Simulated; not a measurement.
A series of calculations on AlH₃OClF

### Relaxation

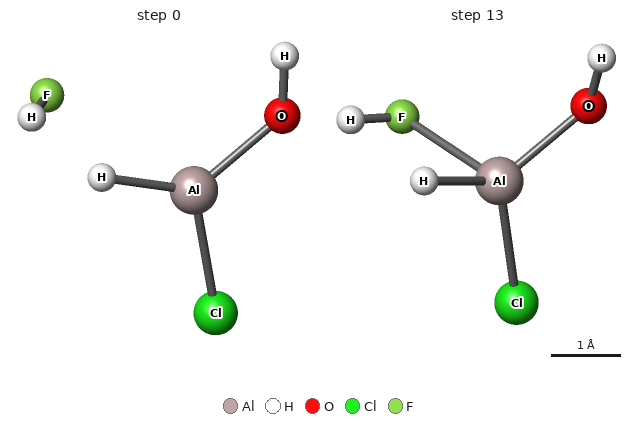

The structure of AlH$_{3}$OClF before (left) and after (right) a relaxation, at one scale.

The picture is a ball-and-stick view, seen at a tilt.

The run was meant to prepare an end point of a later path (reaction) calculation, from a guessed geometry; whether the relaxed structure still is that end point isn't judged here.

These are results of RKS PBE0/def2-SVP, not measurements. Set-up: no spin polarisation; force threshold 0.03 eV/Å; at most 50 steps.

Question: Summarise the run.

Answer: Over 13 geometry steps the energy falls by 0.322 eV. Largest force component: 0.27 eV/Å at the start, 0.0078 eV/Å at the end. The largest move after the best rigid fit is that of the F atom, 0.64 Å. By element the largest moves are F 0.64 Å, H 0.33 Å, Cl 0.32 Å, O 0.27 Å, Al 0.24 Å. Some distances before and after: Al–F 2.879 → 2.061 Å, Al–H 1.568 → 1.595 Å, Al–Cl 2.089 → 2.109 Å, Al–O 1.688 → 1.700 Å. New bonds form, among them: Al–F (2.88 → 2.06 Å). The run took 38 s on 1 thread of Arm Neoverse V2 (shared host), peak memory 0.14 GiB.

### Relaxation

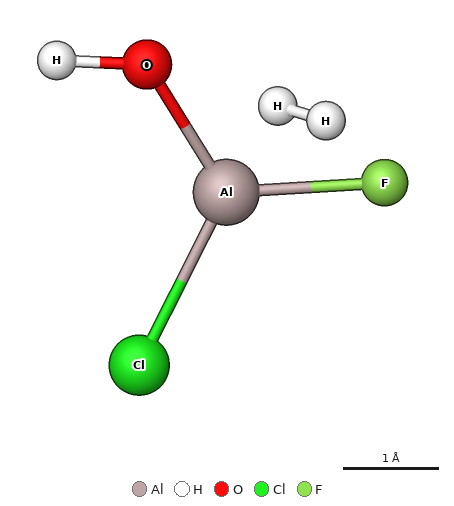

AlH3OClF, before the relaxation. A ball-and-stick model, seen from a free direction.

The run was meant to prepare an end point of a later path (reaction) calculation, from a guessed geometry; whether the relaxed structure still is that end point isn't judged here.

Level of theory: RKS PBE0/def2-SVP.

The input:
```yaml
crystal:
  periodic: [false, false, false]
  atoms:
    - { symbol: Al, position_ang: [-0.007673, 0.547618, -0.416696] }
    - { symbol: H, position_ang: [-0.110647, 0.025017, 2.287377] }
    - { symbol: O, position_ang: [1.512249, -0.101936, -0.747871] }
    - { symbol: H, position_ang: [1.663585, -0.937206, -1.192289] }
    - { symbol: Cl, position_ang: [-1.791739, -0.329272, -1.040533] }
    - { symbol: F, position_ang: [-0.079591, 2.030966, 0.355641] }
    - { symbol: H, position_ang: [-0.116884, 0.688913, 2.006471] }
basis:
  gaussian: { orbitals: def2-SVP }
hamiltonian:
  xc: pbe0
relax:
  f_tol: 0.03
  max_steps: 50
```

Launched with:
```bash
dft run input.yaml --threads 1 --pin off --max-ram 2048MiB --backend cpu --events-out ev --progress --plain --runs-dir out
```

### Where does the relaxation end?

After 10 geometry steps the energy has fallen by 0.130 eV. The largest force component goes from 1.7 to 0.022 eV/Å. The atom that moves furthest after the best rigid fit is H2 (0.52 Å). By element the largest moves are H 0.52 Å, Cl 0.24 Å, F 0.21 Å, O 0.19 Å, Al 0.17 Å. Some distances before and after: Al1–H2 2.756 → 2.184 Å, Al1–H7 2.430 → 2.153 Å, H2–H7 0.721 → 0.768 Å, Al1–F6 1.674 → 1.661 Å. Bond angles that change, for instance: Al1–O3–H4 124.7° → 126.8°.

The structure at the end:

```xyz
7

Al   -0.0191    0.5968   -0.2561
H    -0.0675   -0.1427    1.7983
O     1.4851   -0.1019   -0.5576
H     1.6556   -0.9109   -1.0405
Cl   -1.8152   -0.3240   -0.8026
F    -0.0670    2.1884    0.2149
H    -0.1025    0.6184    1.8956
```

After the run, drawn alike:

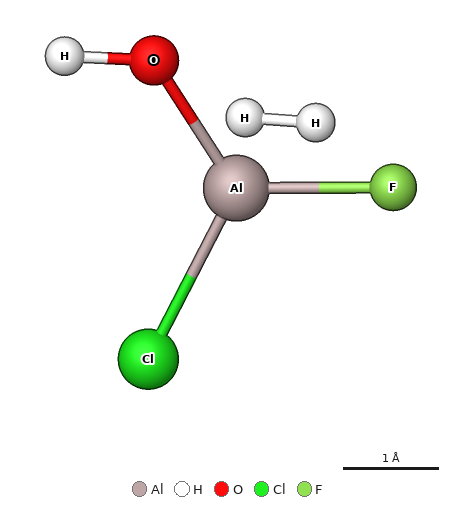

### Path

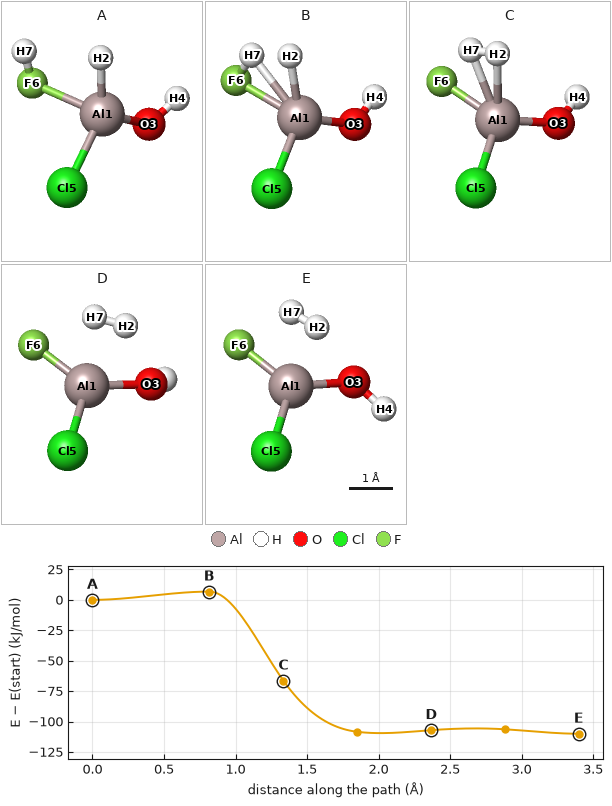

A nudged-elastic-band calculation for AlH3OClF. Images are numbered from 0 (start) to 6 (end). Frames A to E are images 0, 1, 2, 4, 6. The picture is a ball-and-stick view, seen at a tilt.

Level of theory: RKS PBE0/def2-SVP.

The input:
```yaml
crystal:
  periodic: [false, false, false]
  atoms:
    - { symbol: Al, position_ang: [-0.106277, -0.130888, 0.016957] }
    - { symbol: H, position_ang: [-0.12157, -0.586641, 1.544863] }
    - { symbol: O, position_ang: [1.281913, -0.232272, -0.958621] }
    - { symbol: H, position_ang: [2.151602, -0.537874, -0.701877] }
    - { symbol: Cl, position_ang: [-1.950751, -0.061023, -1.003872] }
    - { symbol: F, position_ang: [-0.03236, 1.805367, 0.718609] }
    - { symbol: H, position_ang: [-0.153259, 1.667431, 1.636041] }
basis:
  gaussian: { orbitals: def2-SVP }
hamiltonian:
  xc: pbe0
neb:
  order_check: false
  images: 5
  f_tol: 0.05
  max_iterations: 60
  final_atoms:
    - { symbol: Al, position_ang: [-0.00113554, 0.60363333, -0.25771537] }
    - { symbol: H, position_ang: [-0.14067006, -0.17527796, 1.77787711] }
    - { symbol: O, position_ang: [1.52212787, -0.07682974, -0.49987105] }
    - { symbol: H, position_ang: [1.72280664, -0.87506324, -0.98915858] }
    - { symbol: Cl, position_ang: [-1.76065337, -0.32131972, -0.90661428] }
    - { symbol: F, position_ang: [-0.08595374, 2.18549302, 0.24009175] }
    - { symbol: H, position_ang: [-0.1872238, 0.5834643, 1.88749042] }
  initial_path:
    images:
      - { positions_ang: [[-0.106277, -0.130888, 0.016957], [-0.12157, -0.586641, 1.544863], [1.281913, -0.232272, -0.958621], [2.151602, -0.537874, -0.701877], [-1.950751, -0.061023, -1.003872], [-0.03236, 1.805367, 0.718609], [-0.153259, 1.667431, 1.636041]] }
      - { positions_ang: [[-0.06760813, -0.08875712, 0.01094567], [-0.09242328, -0.38744041, 1.66602761], [1.37825727, -0.14827241, -0.92430601], [2.06556338, -0.66761071, -0.79976773], [-1.93215513, -0.05831088, -1.05583682], [-0.11866277, 1.82593074, 0.6805879], [-0.16367334, 1.44856079, 1.67444939]] }
      - { positions_ang: [[-0.02893926, -0.04662625, 0.00493434], [-0.06327655, -0.18823983, 1.78719221], [1.47460154, -0.06427282, -0.88999102], [1.97952476, -0.79734741, -0.89765846], [-1.91355926, -0.05559875, -1.10780164], [-0.20496554, 1.84649449, 0.64256679], [-0.17408769, 1.22969058, 1.71285778]] }
      - { positions_ang: [[0.00972961, -0.00449537, -0.00107699], [-0.03412983, 0.01096076, 1.90835682], [1.57094581, 0.01972677, -0.85567603], [1.89348613, -0.92708412, -0.99554919], [-1.89496339, -0.05288663, -1.15976646], [-0.29126831, 1.86705823, 0.60454569], [-0.18450203, 1.01082036, 1.75126616]] }
      - { positions_ang: [[0.0061079, 0.19821419, -0.08662312], [-0.06964324, -0.05111881, 1.86486358], [1.55467316, -0.01245873, -0.73707437], [1.83659297, -0.90974383, -0.99341899], [-1.85019339, -0.14236433, -1.0753824], [-0.22283012, 1.97320316, 0.48306104], [-0.18540929, 0.86836834, 1.79667425]] }
      - { positions_ang: [[0.00248618, 0.40092376, -0.17216925], [-0.10515665, -0.11319839, 1.82137034], [1.53840052, -0.04464423, -0.61847271], [1.77969981, -0.89240353, -0.99128879], [-1.80542338, -0.23184202, -0.99099834], [-0.15439193, 2.07934809, 0.3615764], [-0.18631654, 0.72591632, 1.84208234]] }
      - { positions_ang: [[-0.00113554, 0.60363333, -0.25771537], [-0.14067006, -0.17527796, 1.77787711], [1.52212787, -0.07682974, -0.49987105], [1.72280664, -0.87506324, -0.98915858], [-1.76065337, -0.32131972, -0.90661428], [-0.08595374, 2.18549302, 0.24009175], [-0.1872238, 0.5834643, 1.88749042]] }
```

Launched with:
```bash
dft run input.yaml --threads 1 --pin off --max-ram 2048MiB --backend cpu --events-out ev --progress --plain --runs-dir out
```

> Read off the barrier and say what moves.

The highest point, image 1, lies 6.8 kJ/mol above the start and 116.8 kJ/mol above the end; the end is at −110.0 kJ/mol relative to the start. The path has more than one stage, and so few images may leave a stage unresolved. Breaking: Al1–H2 (1.59 → 1.68 at the top → 2.18 Å), F6–H7 (0.94 → 1.06 at the top → 2.30 Å). Forming: H2–H7 (2.26 → 1.23 at the top → 0.77 Å). The band converged in 28 iterations. The largest component of the band force went from 5.4 to 0.025 eV/Å. The climbing image converged on the top of the path. Its vibrational analysis gives one imaginary mode (510i cm⁻¹), as a transition state must have.

The run took 5.4 min on 1 thread of Arm Neoverse V2, on a shared host, peak memory 0.15 GiB.
